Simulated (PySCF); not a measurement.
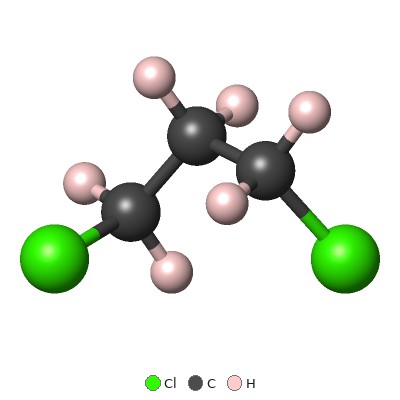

The molecule: C₃H₆Cl₂ (1,3-dichloropropane), SMILES ClCCCCl.

Simulated rotational absorption lines between 6 and 18 GHz at 10 K: rigid rotor with the equilibrium constants and dipole of one optimised conformer (PBE0-D3(BJ)/def2-SVP, PySCF 2.14.0), commonest isotopes; no centrifugal distortion, hyperfine structure, internal rotation or nuclear-spin weights; lines within 1 MHz of each other are summed.

> What are the rotational constants, and what kind of rotor is it?

Rotational constants A, B, C = 6.035, 1.451, 1.350 GHz; Ray's κ = −0.96, a near-prolate asymmetric top.

> Which dipole components drive the lines?

|μa|, |μb|, |μc| = 0.01, 2.16, 0.00 D; b-type lines carry 100 % of the intensity in this range.

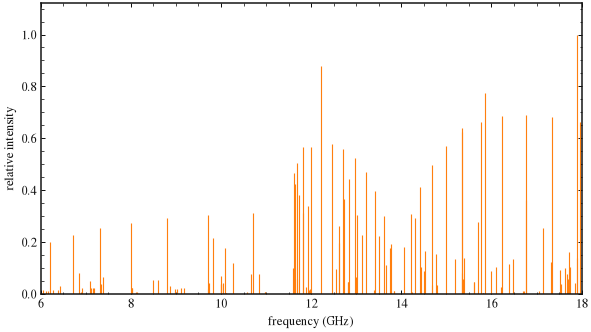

Known limits of this run: coarse grid, loose stop and no frequency check, small forces are noise and the end may be a saddle.

Cost: the PBE0-D3(BJ)/def2-SVP geometry optimisation behind this (11 atoms in its input) needed 56 s on one thread of Arm Neoverse N1, with a peak memory of 0.46 GiB. The host was shared, so the time is rough.
